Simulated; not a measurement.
**C4H10S (methyl propyl sulfide): MP2/6-31G(d) (spherical functions)**

What is the energy change on altering one bond length of C4H10S (methyl propyl sulfide) at MP2/6-31G* (spherical functions)? 

Program for the calculation: unnamed code.

53 further runs of the same task are left out: 53 set aside as unsound or not needed. Runs told in other sessions of the task aren't counted.

### 1 Starting point

C4H10S has 15 atoms, charge 0, and is taken as a singlet. As SMILES, `CCCSC`. Geometry: relaxed at PBE0-D4/def2-TZVP. This is one conformer, not always the lowest.

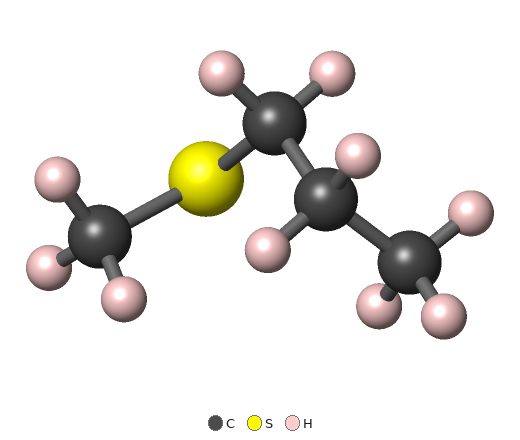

The structure, seen from a chosen angle (carbon dark grey, sulfur yellow, hydrogen pink).

### 2 The energy at MP2/6-31G(d) (spherical functions)

Input file job.yaml:

```yaml
crystal:
  periodic: [false, false, false]
  atoms:
    - {symbol: C, position_ang: [-0.739520, -0.123370, 1.833150]}
    - {symbol: C, position_ang: [0.491380, 0.175920, 0.997830]}
    - {symbol: C, position_ang: [0.743120, -0.840600, -0.105440]}
    - {symbol: S, position_ang: [-0.533670, -0.946130, -1.378870]}
    - {symbol: C, position_ang: [-0.295490, 0.629320, -2.208690]}
    - {symbol: H, position_ang: [-0.648420, -1.093390, 2.330540]}
    - {symbol: H, position_ang: [-0.887110, 0.634600, 2.605290]}
    - {symbol: H, position_ang: [-1.635060, -0.154790, 1.209150]}
    - {symbol: H, position_ang: [1.379890, 0.198540, 1.639650]}
    - {symbol: H, position_ang: [0.413650, 1.177040, 0.561470]}
    - {symbol: H, position_ang: [1.701160, -0.651090, -0.598470]}
    - {symbol: H, position_ang: [0.793900, -1.849410, 0.315350]}
    - {symbol: H, position_ang: [0.728890, 0.727910, -2.574320]}
    - {symbol: H, position_ang: [-0.973210, 0.640870, -3.062900]}
    - {symbol: H, position_ang: [-0.539510, 1.474610, -1.563750]}
basis:
  gaussian:
    orbitals: 6-31G_st_-spherical.json
correlation:
  method: mp2
  frozen_orbitals: {C: 1, H: 0, S: 5}
accuracy: high
```

The basis set 6-31G* is read from a file made from the Basis Set Exchange's data (not shown).

Launch:

```bash
$ dft run job.yaml --threads 1 --pin off --max-ram 3480MiB --events-out events.jsonl --progress --plain --runs-dir runs
```

Standard output:

```text
Warning: RAYON_NUM_THREADS=1 ignored (pool sized by the plan → 1); use --threads N
Functional definition: HF
  name "HF"
  exchange = exact_x
  correlation = 0
2406 factors; integrals over basis functions are off by at most 3.8e-9 eV
mean field evaluation 1: about -15094.6471 eV, gradient 2.6e1 eV
mean field evaluation 2: about -15094.6463 eV, gradient 2.6e1 eV
mean field evaluation 4: about -15096.8612 eV, gradient 3.0e0 eV
mean field evaluation 8: about -15096.8889 eV, gradient 5.2e-5 eV
mean field -15096.88885522 eV, -554.8004323905 hartree, gradient 2.0e-8 eV, S^2 0.000000; 0 other end points of the search recorded, 0 dependent functions left out
9 core orbitals not correlated: weight in the atoms' cores, before any rotation towards them, 1.000 or more for the frozen orbitals, at most 0.000 for the correlated occupied ones
reference -15096.88885522 eV, -554.8004323905 hartree; 16, 16 occupied and 69, 69 virtual orbitals, 2406 factors
second order -17.55603073 eV of doubles, -0.00000000 eV of singles
Total energy: -15114.44488595 eV, -555.4456046199 hartree
```

Run time: 3.6 s. Hardware: 1 thread of Intel Xeon 6975P-C (Granite Rapids), shared host; peak memory 0.33 GiB.

### 3 The distorted shape, same level

Input file input.yaml:

```yaml
basis:
  gaussian:
    orbitals: 6-31G_st_-spherical.json
crystal:
  periodic: [false, false, false]
  atoms:
    - {symbol: C, position_ang: [-1.558983, -0.202238, 2.125639]}
    - {symbol: C, position_ang: [-0.328083, 0.097052, 1.290319]}
    - {symbol: C, position_ang: [-0.076343, -0.919468, 0.187049]}
    - {symbol: S, position_ang: [-1.353133, -1.024998, -1.086381]}
    - {symbol: C, position_ang: [-1.114953, 0.550452, -1.916201]}
    - {symbol: H, position_ang: [-1.467883, -1.172258, 2.623029]}
    - {symbol: H, position_ang: [-1.706573, 0.555732, 2.897779]}
    - {symbol: H, position_ang: [-2.454523, -0.233658, 1.501639]}
    - {symbol: H, position_ang: [0.560427, 0.119672, 1.932139]}
    - {symbol: H, position_ang: [-0.405813, 1.098172, 0.853959]}
    - {symbol: H, position_ang: [0.881697, -0.729958, -0.305981]}
    - {symbol: H, position_ang: [-0.025563, -1.928278, 0.607839]}
    - {symbol: H, position_ang: [0.728890, 0.727910, -2.574320]}
    - {symbol: H, position_ang: [-1.792673, 0.562002, -2.770411]}
    - {symbol: H, position_ang: [-1.358973, 1.395742, -1.271261]}
magnetization:
  spin_polarized: false
  initial_magnetization: 0
correlation:
  method: mp2
  frozen_orbitals: {C: 1, H: 0, S: 5}
accuracy: high
```

The basis set 6-31G* is read from a file made from the Basis Set Exchange's data (not shown).

Launch:

```bash
$ dft run input.yaml --threads 1 --pin off --max-ram 3480MiB --events-out events.jsonl --progress --plain --runs-dir runs
```

Standard output:

```text
Warning: RAYON_NUM_THREADS=1 ignored (pool sized by the plan → 1); use --threads N
Functional definition: HF
  name "HF"
  exchange = exact_x
  correlation = 0
2415 factors; integrals over basis functions are off by at most 3.7e-9 eV
mean field evaluation 1: about -15090.7278 eV, gradient 2.6e1 eV
mean field evaluation 2: about -15090.7272 eV, gradient 2.6e1 eV
mean field evaluation 4: about -15092.9948 eV, gradient 3.2e0 eV
mean field evaluation 8: about -15093.0342 eV, gradient 7.7e-4 eV
mean field -15093.03424785 eV, -554.6587781824 hartree, gradient 1.9e-8 eV, S^2 0.000000; 0 other end points of the search recorded, 0 dependent functions left out; unrestricted orbitals would lower it
mean field evaluation 16: about -15093.5049 eV, gradient 2.3e0 eV
9 core orbitals not correlated: weight in the atoms' cores, before any rotation towards them, 1.000 or more for the frozen orbitals, at most 0.000 for the correlated occupied ones
reference -15093.03424785 eV, -554.6587781824 hartree; 16, 16 occupied and 69, 69 virtual orbitals, 2415 factors
second order -17.99575235 eV of doubles, -0.00000000 eV of singles
Total energy: -15111.03000019 eV, -555.3201098831 hartree
```

Run time: 3.9 s. Hardware: 1 thread of Intel Xeon 6975P-C (Granite Rapids), shared host; peak memory 0.32 GiB.

### 4 Outcome

Level: MP2/6-31G* (spherical functions), 9 core orbitals frozen.

```
                                                          quantity          value
                                         first shape: total energy  -555.44560 Eh
          first shape: correlation energy (9 core orbitals frozen)     -645.2 mEh
                                     distorted shape: total energy  -555.32011 Eh
      distorted shape: correlation energy (9 core orbitals frozen)     -661.3 mEh
energy change with the C5–H13 bond stretched from 1.092 to 1.966 Å       3.415 eV
```

What this shows: One bond (distorted shape) is far stretched, which a spin-restricted single reference describes badly; perturbation theory on it can break down and give far too much correlation. With the C5–H13 bond stretched from 1.092 to 1.966 Å the energy rises by 3.41 eV (79 kcal/mol). The first shape isn't relaxed at this level, so the change isn't measured from a minimum. A restricted reference can't describe the breaking bond well at this length. The restricted solution (distorted shape) is unstable to spin breaking: an unrestricted one lies lower.
